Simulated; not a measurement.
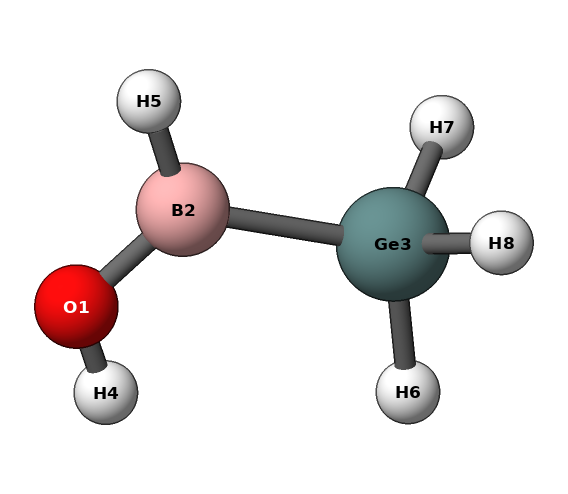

The questions are on Mulliken charges. The geometry was computed by an optimisation with PBE0-D4/def2-TZVP. No frequency run is at hand to confirm it as a minimum. Properties computed with RKS PBE0-D4/def2-TZVP.

Give the Mulliken charges atom by atom.

```csv
atom,value (e)
O1,−0.35
B2,0.08
Ge3,−0.08
H4,0.33
H5,0.02
H6,−0.01
H7,0.01
H8,0.01
```

Mulliken values depend strongly on the basis set and can even reverse the polarity of a bond.

The PBE0-D4/def2-TZVP relaxation behind this (8 atoms in its input) took 48 s of wall time on 2 threads of Arm Neoverse V1. The host was shared, so the time is rough. The program was a development build.
